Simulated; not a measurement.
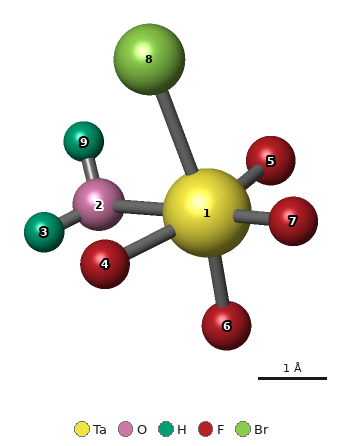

Figure 1. The starting structure (ball-and-stick view, seen at a tilt; atoms are numbered from 1 in the order of the input). Sticks mark near contacts. Bond lengths as drawn: Br–Ta 2.51 Å, F–Ta 1.85 to 1.89 Å, H–O 0.98 Å and O–Ta 2.24 Å.

# TaH2BrOF4: molecular dynamics (part 1 of 4)

System: TaH2BrOF4.
Method: RKS LDA/def2-SVP.

It belongs to a series of runs on one base structure; here: dynamics from the highest image of the converged band. Figures and captions count atoms from 1; the log counts them from 0 in places.

**The input**
```yaml
crystal:
  periodic: [false, false, false]
  atoms:
    - { symbol: Ta, position_ang: [-0.076181, -0.522789, 0.198532] }
    - { symbol: O, position_ang: [2.086292, 0.062344, 0.271305] }
    - { symbol: H, position_ang: [2.271378, 0.418053, 1.16881] }
    - { symbol: F, position_ang: [0.182092, 0.09232, 1.965712] }
    - { symbol: F, position_ang: [0.446698, -0.888449, -1.559986] }
    - { symbol: F, position_ang: [-0.289007, 1.271925, -0.286576] }
    - { symbol: F, position_ang: [-1.865034, -0.9926, 0.208002] }
    - { symbol: Br, position_ang: [0.836109, -2.755774, 0.878253] }
    - { symbol: H, position_ang: [2.67055, -0.719229, 0.150648] }
basis:
  gaussian: { orbitals: def2-SVP }
hamiltonian:
  xc: lda
md:
  timestep: 0.5
  n_steps: 200
  ensemble: nve
  temperature: 100.0
  initial_velocities: maxwell_boltzmann
  seed: 7268
```

Command:
```bash
dft run input.yaml --threads 4 --pin off --max-ram 5120MiB --backend cpu --events-out ev --progress --plain --runs-dir out
```

**Log**
```
Engine: dft, x86_64-unknown-linux-gnu
Functional definition: SPW92
  exchange = slater_x
  correlation = pw_c
1500 factors; their error is unknown
mean field evaluation 1: about -84343.8835 eV, gradient 7.7e1 eV
mean field evaluation 2: about -84255.2690 eV, gradient 2.5e2 eV
mean field evaluation 4: about -84352.9596 eV, gradient 1.9e1 eV
mean field evaluation 8: about -84353.5478 eV, gradient 2.4e-1 eV
mean field evaluation 16: about -84353.4345 eV, gradient 5.2e-3 eV
mean field -84353.43447776 eV, -3099.9315402461 hartree, gradient 5.3e-5 eV, S^2 0.000000; 0 other end points of the search recorded, 0 dependent functions left out
the calculation of the forces begins
reference -84353.43453971 eV, -3099.9315425230 hartree; 47, 47 occupied and 97, 97 virtual orbitals, 1500 factors
md step     0: t =     0.00 fs  T =   100.0 K  F+E_penalty+E_count = -84353.43447776 eV  E_kin = 0.090482 eV  conserved = -84353.34399576 eV  (32 SCF iters)
these checks for a lower state are left out or cut short: starts, cluster_reference, orbital_swaps, neighbouring_geometries, increment
1500 factors; their error is unknown
mean field -84353.43372919 eV, -3099.9315127368 hartree, gradient 1.9e-5 eV, S^2 0.000000; 0 other end points of the search recorded, 0 dependent functions left out
the calculation of the forces begins
reference -84353.43379113 eV, -3099.9315150129 hartree; 47, 47 occupied and 97, 97 virtual orbitals, 1500 factors
md step     1: t =     0.50 fs  T =    99.2 K  F+E_penalty+E_count = -84353.43372919 eV  E_kin = 0.089747 eV  conserved = -84353.34398219 eV  (31 SCF iters)
[... from here on the SCF iterations and repeated set-up lines of each step are left out, up to the last step ...]
md step     2: t =     1.00 fs  T =    96.8 K  F+E_penalty+E_count = -84353.43153434 eV  E_kin = 0.087586 eV  conserved = -84353.34394834 eV  (32 SCF iters)
md step     3: t =     1.50 fs  T =    93.4 K  F+E_penalty+E_count = -84353.42842087 eV  E_kin = 0.084512 eV  conserved = -84353.34390865 eV  (32 SCF iters)
md step     4: t =     2.00 fs  T =    89.7 K  F+E_penalty+E_count = -84353.42500760 eV  E_kin = 0.081128 eV  conserved = -84353.34387922 eV  (33 SCF iters)
md step     5: t =     2.50 fs  T =    86.1 K  F+E_penalty+E_count = -84353.42175376 eV  E_kin = 0.077883 eV  conserved = -84353.34387047 eV  (33 SCF iters)
md step     6: t =     3.00 fs  T =    82.8 K  F+E_penalty+E_count = -84353.41879577 eV  E_kin = 0.074913 eV  conserved = -84353.34388305 eV  (32 SCF iters)
md step     7: t =     3.50 fs  T =    79.6 K  F+E_penalty+E_count = -84353.41594124 eV  E_kin = 0.072034 eV  conserved = -84353.34390702 eV  (33 SCF iters)
md step     8: t =     4.00 fs  T =    76.1 K  F+E_penalty+E_count = -84353.41282169 eV  E_kin = 0.068895 eV  conserved = -84353.34392716 eV  (33 SCF iters)
md step     9: t =     4.50 fs  T =    72.1 K  F+E_penalty+E_count = -84353.40912935 eV  E_kin = 0.065199 eV  conserved = -84353.34392995 eV  (33 SCF iters)
md step    10: t =     5.00 fs  T =    67.3 K  F+E_penalty+E_count = -84353.40482733 eV  E_kin = 0.060918 eV  conserved = -84353.34390981 eV  (33 SCF iters)
md step    11: t =     5.50 fs  T =    62.3 K  F+E_penalty+E_count = -84353.40023256 eV  E_kin = 0.056360 eV  conserved = -84353.34387294 eV  (33 SCF iters)
md step    12: t =     6.00 fs  T =    57.6 K  F+E_penalty+E_count = -84353.39592010 eV  E_kin = 0.052085 eV  conserved = -84353.34383465 eV  (33 SCF iters)
md step    13: t =     6.50 fs  T =    53.8 K  F+E_penalty+E_count = -84353.39248454 eV  E_kin = 0.048672 eV  conserved = -84353.34381259 eV  (33 SCF iters)
md step    14: t =     7.00 fs  T =    51.3 K  F+E_penalty+E_count = -84353.39026733 eV  E_kin = 0.046450 eV  conserved = -84353.34381774 eV  (33 SCF iters)
md step    15: t =     7.50 fs  T =    50.1 K  F+E_penalty+E_count = -84353.38919025 eV  E_kin = 0.045343 eV  conserved = -84353.34384763 eV  (33 SCF iters)
md step    16: t =     8.00 fs  T =    49.6 K  F+E_penalty+E_count = -84353.38879047 eV  E_kin = 0.044902 eV  conserved = -84353.34388810 eV  (32 SCF iters)
md step    17: t =     8.50 fs  T =    49.2 K  F+E_penalty+E_count = -84353.38844113 eV  E_kin = 0.044521 eV  conserved = -84353.34392006 eV  (32 SCF iters)
md step    18: t =     9.00 fs  T =    48.3 K  F+E_penalty+E_count = -84353.38764524 eV  E_kin = 0.043716 eV  conserved = -84353.34392964 eV  (33 SCF iters)
md step    19: t =     9.50 fs  T =    46.8 K  F+E_penalty+E_count = -84353.38625075 eV  E_kin = 0.042336 eV  conserved = -84353.34391469 eV  (33 SCF iters)
md step    20: t =    10.00 fs  T =    44.9 K  F+E_penalty+E_count = -84353.38448570 eV  E_kin = 0.040601 eV  conserved = -84353.34388501 eV  (33 SCF iters)
md step    21: t =    10.50 fs  T =    43.0 K  F+E_penalty+E_count = -84353.38280827 eV  E_kin = 0.038952 eV  conserved = -84353.34385677 eV  (33 SCF iters)
md step    22: t =    11.00 fs  T =    41.8 K  F+E_penalty+E_count = -84353.38165687 eV  E_kin = 0.037812 eV  conserved = -84353.34384444 eV  (32 SCF iters)
md step    23: t =    11.50 fs  T =    41.3 K  F+E_penalty+E_count = -84353.38122620 eV  E_kin = 0.037372 eV  conserved = -84353.34385371 eV  (33 SCF iters)
md step    24: t =    12.00 fs  T =    41.4 K  F+E_penalty+E_count = -84353.38137530 eV  E_kin = 0.037496 eV  conserved = -84353.34387974 eV  (32 SCF iters)
md step    25: t =    12.50 fs  T =    41.8 K  F+E_penalty+E_count = -84353.38170254 eV  E_kin = 0.037793 eV  conserved = -84353.34390965 eV  (32 SCF iters)
md step    26: t =    13.00 fs  T =    41.8 K  F+E_penalty+E_count = -84353.38174678 eV  E_kin = 0.037818 eV  conserved = -84353.34392831 eV  (32 SCF iters)
md step    27: t =    13.50 fs  T =    41.2 K  F+E_penalty+E_count = -84353.38122083 eV  E_kin = 0.037295 eV  conserved = -84353.34392551 eV  (32 SCF iters)
md step    28: t =    14.00 fs  T =    40.1 K  F+E_penalty+E_count = -84353.38017139 eV  E_kin = 0.036271 eV  conserved = -84353.34390034 eV  (33 SCF iters)
md step    29: t =    14.50 fs  T =    38.8 K  F+E_penalty+E_count = -84353.37899308 eV  E_kin = 0.035131 eV  conserved = -84353.34386210 eV  (33 SCF iters)
md step    30: t =    15.00 fs  T =    38.1 K  F+E_penalty+E_count = -84353.37828221 eV  E_kin = 0.034455 eV  conserved = -84353.34382674 eV  (33 SCF iters)
md step    31: t =    15.50 fs  T =    38.4 K  F+E_penalty+E_count = -84353.37858718 eV  E_kin = 0.034777 eV  conserved = -84353.34381010 eV  (33 SCF iters)
md step    32: t =    16.00 fs  T =    40.2 K  F+E_penalty+E_count = -84353.38016585 eV  E_kin = 0.036346 eV  conserved = -84353.34381963 eV  (32 SCF iters)
md step    33: t =    16.50 fs  T =    43.1 K  F+E_penalty+E_count = -84353.38286997 eV  E_kin = 0.039019 eV  conserved = -84353.34385071 eV  (33 SCF iters)
md step    34: t =    17.00 fs  T =    46.8 K  F+E_penalty+E_count = -84353.38621668 eV  E_kin = 0.042328 eV  conserved = -84353.34388879 eV  (33 SCF iters)
md step    35: t =    17.50 fs  T =    50.5 K  F+E_penalty+E_count = -84353.38961287 eV  E_kin = 0.045696 eV  conserved = -84353.34391695 eV  (33 SCF iters)
md step    36: t =    18.00 fs  T =    53.8 K  F+E_penalty+E_count = -84353.39261696 eV  E_kin = 0.048693 eV  conserved = -84353.34392435 eV  (32 SCF iters)
md step    37: t =    18.50 fs  T =    56.6 K  F+E_penalty+E_count = -84353.39510741 eV  E_kin = 0.051196 eV  conserved = -84353.34391126 eV  (33 SCF iters)
md step    38: t =    19.00 fs  T =    59.0 K  F+E_penalty+E_count = -84353.39727968 eV  E_kin = 0.053391 eV  conserved = -84353.34388826 eV  (33 SCF iters)
md step    39: t =    19.50 fs  T =    61.5 K  F+E_penalty+E_count = -84353.39948283 eV  E_kin = 0.055612 eV  conserved = -84353.34387069 eV  (33 SCF iters)
md step    40: t =    20.00 fs  T =    64.2 K  F+E_penalty+E_count = -84353.40198318 eV  E_kin = 0.058112 eV  conserved = -84353.34387079 eV  (32 SCF iters)
md step    41: t =    20.50 fs  T =    67.3 K  F+E_penalty+E_count = -84353.40477394 eV  E_kin = 0.060882 eV  conserved = -84353.34389197 eV  (32 SCF iters)
md step    42: t =    21.00 fs  T =    70.3 K  F+E_penalty+E_count = -84353.40752166 eV  E_kin = 0.063594 eV  conserved = -84353.34392724 eV  (32 SCF iters)
md step    43: t =    21.50 fs  T =    72.6 K  F+E_penalty+E_count = -84353.40967393 eV  E_kin = 0.065711 eV  conserved = -84353.34396271 eV  (31 SCF iters)
md step    44: t =    22.00 fs  T =    73.7 K  F+E_penalty+E_count = -84353.41067748 eV  E_kin = 0.066694 eV  conserved = -84353.34398334 eV  (31 SCF iters)
md step    45: t =    22.50 fs  T =    73.2 K  F+E_penalty+E_count = -84353.41021168 eV  E_kin = 0.066232 eV  conserved = -84353.34397972 eV  (31 SCF iters)
md step    46: t =    23.00 fs  T =    71.2 K  F+E_penalty+E_count = -84353.40833422 eV  E_kin = 0.064382 eV  conserved = -84353.34395242 eV  (31 SCF iters)
md step    47: t =    23.50 fs  T =    68.0 K  F+E_penalty+E_count = -84353.40547139 eV  E_kin = 0.061559 eV  conserved = -84353.34391229 eV  (31 SCF iters)
md step    48: t =    24.00 fs  T =    64.5 K  F+E_penalty+E_count = -84353.40224802 eV  E_kin = 0.058372 eV  conserved = -84353.34387604 eV  (31 SCF iters)
md step    49: t =    24.50 fs  T =    61.2 K  F+E_penalty+E_count = -84353.39922597 eV  E_kin = 0.055367 eV  conserved = -84353.34385863 eV  (32 SCF iters)
md step    50: t =    25.00 fs  T =    58.4 K  F+E_penalty+E_count = -84353.39667274 eV  E_kin = 0.052807 eV  conserved = -84353.34386573 eV  (32 SCF iters)
md step    51: t =    25.50 fs  T =    55.9 K  F+E_penalty+E_count = -84353.39447868 eV  E_kin = 0.050589 eV  conserved = -84353.34388984 eV  (32 SCF iters)
md step    52: t =    26.00 fs  T =    53.4 K  F+E_penalty+E_count = -84353.39227173 eV  E_kin = 0.048357 eV  conserved = -84353.34391459 eV  (32 SCF iters)
md step    53: t =    26.50 fs  T =    50.6 K  F+E_penalty+E_count = -84353.38966910 eV  E_kin = 0.045746 eV  conserved = -84353.34392355 eV  (32 SCF iters)
md step    54: t =    27.00 fs  T =    47.1 K  F+E_penalty+E_count = -84353.38653031 eV  E_kin = 0.042621 eV  conserved = -84353.34390903 eV  (32 SCF iters)
md step    55: t =    27.50 fs  T =    43.3 K  F+E_penalty+E_count = -84353.38307598 eV  E_kin = 0.039200 eV  conserved = -84353.34387618 eV  (32 SCF iters)
md step    56: t =    28.00 fs  T =    39.8 K  F+E_penalty+E_count = -84353.37981077 eV  E_kin = 0.035971 eV  conserved = -84353.34383989 eV  (32 SCF iters)
md step    57: t =    28.50 fs  T =    37.0 K  F+E_penalty+E_count = -84353.37729402 eV  E_kin = 0.033477 eV  conserved = -84353.34381725 eV  (32 SCF iters)
md step    58: t =    29.00 fs  T =    35.4 K  F+E_penalty+E_count = -84353.37587601 eV  E_kin = 0.032057 eV  conserved = -84353.34381896 eV  (32 SCF iters)
md step    59: t =    29.50 fs  T =    35.0 K  F+E_penalty+E_count = -84353.37553171 eV  E_kin = 0.031687 eV  conserved = -84353.34384443 eV  (32 SCF iters)
md step    60: t =    30.00 fs  T =    35.4 K  F+E_penalty+E_count = -84353.37586873 eV  E_kin = 0.031986 eV  conserved = -84353.34388247 eV  (32 SCF iters)
md step    61: t =    30.50 fs  T =    35.8 K  F+E_penalty+E_count = -84353.37629932 eV  E_kin = 0.032382 eV  conserved = -84353.34391704 eV  (33 SCF iters)
md step    62: t =    31.00 fs  T =    35.8 K  F+E_penalty+E_count = -84353.37629043 eV  E_kin = 0.032356 eV  conserved = -84353.34393427 eV  (33 SCF iters)
md step    63: t =    31.50 fs  T =    35.0 K  F+E_penalty+E_count = -84353.37557905 eV  E_kin = 0.031651 eV  conserved = -84353.34392848 eV  (33 SCF iters)
md step    64: t =    32.00 fs  T =    33.5 K  F+E_penalty+E_count = -84353.37426031 eV  E_kin = 0.030356 eV  conserved = -84353.34390442 eV  (33 SCF iters)
md step    65: t =    32.50 fs  T =    31.9 K  F+E_penalty+E_count = -84353.37271277 eV  E_kin = 0.028838 eV  conserved = -84353.34387503 eV  (33 SCF iters)
md step    66: t =    33.00 fs  T =    30.4 K  F+E_penalty+E_count = -84353.37139596 eV  E_kin = 0.027540 eV  conserved = -84353.34385569 eV  (33 SCF iters)
md step    67: t =    33.50 fs  T =    29.6 K  F+E_penalty+E_count = -84353.37061329 eV  E_kin = 0.026757 eV  conserved = -84353.34385645 eV  (33 SCF iters)
md step    68: t =    34.00 fs  T =    29.3 K  F+E_penalty+E_count = -84353.37035675 eV  E_kin = 0.026480 eV  conserved = -84353.34387672 eV  (33 SCF iters)
md step    69: t =    34.50 fs  T =    29.2 K  F+E_penalty+E_count = -84353.37031447 eV  E_kin = 0.026409 eV  conserved = -84353.34390563 eV  (33 SCF iters)
md step    70: t =    35.00 fs  T =    28.9 K  F+E_penalty+E_count = -84353.37003951 eV  E_kin = 0.026112 eV  conserved = -84353.34392729 eV  (33 SCF iters)
md step    71: t =    35.50 fs  T =    27.9 K  F+E_penalty+E_count = -84353.36919552 eV  E_kin = 0.025267 eV  conserved = -84353.34392894 eV  (33 SCF iters)
md step    72: t =    36.00 fs  T =    26.4 K  F+E_penalty+E_count = -84353.36775491 eV  E_kin = 0.023848 eV  conserved = -84353.34390726 eV  (33 SCF iters)
md step    73: t =    36.50 fs  T =    24.5 K  F+E_penalty+E_count = -84353.36605203 eV  E_kin = 0.022182 eV  conserved = -84353.34387009 eV  (33 SCF iters)
md step    74: t =    37.00 fs  T =    23.0 K  F+E_penalty+E_count = -84353.36466600 eV  E_kin = 0.020834 eV  conserved = -84353.34383172 eV  (33 SCF iters)
md step    75: t =    37.50 fs  T =    22.5 K  F+E_penalty+E_count = -84353.36419340 eV  E_kin = 0.020386 eV  conserved = -84353.34380757 eV  (33 SCF iters)
md step    76: t =    38.00 fs  T =    23.4 K  F+E_penalty+E_count = -84353.36501183 eV  E_kin = 0.021205 eV  conserved = -84353.34380640 eV  (33 SCF iters)
md step    77: t =    38.50 fs  T =    25.8 K  F+E_penalty+E_count = -84353.36714246 eV  E_kin = 0.023315 eV  conserved = -84353.34382717 eV  (33 SCF iters)
md step    78: t =    39.00 fs  T =    29.2 K  F+E_penalty+E_count = -84353.37026434 eV  E_kin = 0.026404 eV  conserved = -84353.34386007 eV  (33 SCF iters)
md step    79: t =    39.50 fs  T =    33.1 K  F+E_penalty+E_count = -84353.37386523 eV  E_kin = 0.029974 eV  conserved = -84353.34389144 eV  (33 SCF iters)
md step    80: t =    40.00 fs  T =    37.1 K  F+E_penalty+E_count = -84353.37745548 eV  E_kin = 0.033546 eV  conserved = -84353.34390943 eV  (32 SCF iters)
md step    81: t =    40.50 fs  T =    40.7 K  F+E_penalty+E_count = -84353.38075238 eV  E_kin = 0.036843 eV  conserved = -84353.34390900 eV  (32 SCF iters)
md step    82: t =    41.00 fs  T =    44.1 K  F+E_penalty+E_count = -84353.38375822 eV  E_kin = 0.039864 eV  conserved = -84353.34389389 eV  (33 SCF iters)
md step    83: t =    41.50 fs  T =    47.3 K  F+E_penalty+E_count = -84353.38670096 eV  E_kin = 0.042826 eV  conserved = -84353.34387534 eV  (31 SCF iters)
md step    84: t =    42.00 fs  T =    50.8 K  F+E_penalty+E_count = -84353.38986189 eV  E_kin = 0.045995 eV  conserved = -84353.34386659 eV  (31 SCF iters)
md step    85: t =    42.50 fs  T =    54.7 K  F+E_penalty+E_count = -84353.39336929 eV  E_kin = 0.049492 eV  conserved = -84353.34387681 eV  (31 SCF iters)
md step    86: t =    43.00 fs  T =    58.7 K  F+E_penalty+E_count = -84353.39705821 eV  E_kin = 0.053152 eV  conserved = -84353.34390587 eV  (32 SCF iters)
md step    87: t =    43.50 fs  T =    62.5 K  F+E_penalty+E_count = -84353.40047422 eV  E_kin = 0.056531 eV  conserved = -84353.34394363 eV  (32 SCF iters)
md step    88: t =    44.00 fs  T =    65.3 K  F+E_penalty+E_count = -84353.40303099 eV  E_kin = 0.059056 eV  conserved = -84353.34397456 eV  (33 SCF iters)
md step    89: t =    44.50 fs  T =    66.6 K  F+E_penalty+E_count = -84353.40425112 eV  E_kin = 0.060266 eV  conserved = -84353.34398497 eV  (33 SCF iters)
md step    90: t =    45.00 fs  T =    66.3 K  F+E_penalty+E_count = -84353.40397598 eV  E_kin = 0.060006 eV  conserved = -84353.34397010 eV  (33 SCF iters)
md step    91: t =    45.50 fs  T =    64.7 K  F+E_penalty+E_count = -84353.40244070 eV  E_kin = 0.058505 eV  conserved = -84353.34393593 eV  (33 SCF iters)
md step    92: t =    46.00 fs  T =    62.2 K  F+E_penalty+E_count = -84353.40017896 eV  E_kin = 0.056282 eV  conserved = -84353.34389702 eV  (33 SCF iters)
md step    93: t =    46.50 fs  T =    59.6 K  F+E_penalty+E_count = -84353.39779881 eV  E_kin = 0.053930 eV  conserved = -84353.34386921 eV  (33 SCF iters)
md step    94: t =    47.00 fs  T =    57.3 K  F+E_penalty+E_count = -84353.39573619 eV  E_kin = 0.051874 eV  conserved = -84353.34386253 eV  (33 SCF iters)
md step    95: t =    47.50 fs  T =    55.5 K  F+E_penalty+E_count = -84353.39409915 eV  E_kin = 0.050222 eV  conserved = -84353.34387668 eV  (33 SCF iters)
md step    96: t =    48.00 fs  T =    53.9 K  F+E_penalty+E_count = -84353.39267188 eV  E_kin = 0.048770 eV  conserved = -84353.34390159 eV  (33 SCF iters)
md step    97: t =    48.50 fs  T =    52.1 K  F+E_penalty+E_count = -84353.39107065 eV  E_kin = 0.047148 eV  conserved = -84353.34392257 eV  (32 SCF iters)
md step    98: t =    49.00 fs  T =    49.8 K  F+E_penalty+E_count = -84353.38897305 eV  E_kin = 0.045046 eV  conserved = -84353.34392705 eV  (33 SCF iters)
md step    99: t =    49.50 fs  T =    46.9 K  F+E_penalty+E_count = -84353.38631355 eV  E_kin = 0.042403 eV  conserved = -84353.34391043 eV  (33 SCF iters)
md step   100: t =    50.00 fs  T =    43.6 K  F+E_penalty+E_count = -84353.38335441 eV  E_kin = 0.039476 eV  conserved = -84353.34387839 eV  (33 SCF iters)
md step   101: t =    50.50 fs  T =    40.6 K  F+E_penalty+E_count = -84353.38059648 eV  E_kin = 0.036752 eV  conserved = -84353.34384470 eV  (33 SCF iters)
md step   102: t =    51.00 fs  T =    38.4 K  F+E_penalty+E_count = -84353.37856429 eV  E_kin = 0.034739 eV  conserved = -84353.34382510 eV  (33 SCF iters)
md step   103: t =    51.50 fs  T =    37.3 K  F+E_penalty+E_count = -84353.37756203 eV  E_kin = 0.033732 eV  conserved = -84353.34382965 eV  (34 SCF iters)
md step   104: t =    52.00 fs  T =    37.2 K  F+E_penalty+E_count = -84353.37751879 eV  E_kin = 0.033661 eV  conserved = -84353.34385733 eV  (33 SCF iters)
md step   105: t =    52.50 fs  T =    37.7 K  F+E_penalty+E_count = -84353.37800454 eV  E_kin = 0.034108 eV  conserved = -84353.34389624 eV  (33 SCF iters)
md step   106: t =    53.00 fs  T =    38.1 K  F+E_penalty+E_count = -84353.37841466 eV  E_kin = 0.034485 eV  conserved = -84353.34392928 eV  (33 SCF iters)
md step   107: t =    53.50 fs  T =    37.9 K  F+E_penalty+E_count = -84353.37823410 eV  E_kin = 0.034292 eV  conserved = -84353.34394257 eV  (33 SCF iters)
```

The LDA/def2-SVP dynamics run behind this (9 atoms in its input) took 2.9 min of wall time on 4 threads of Intel Xeon 6975P-C (Granite Rapids), with a peak memory of 0.23 GiB. The host was shared, so the time is rough. The program was a development build.
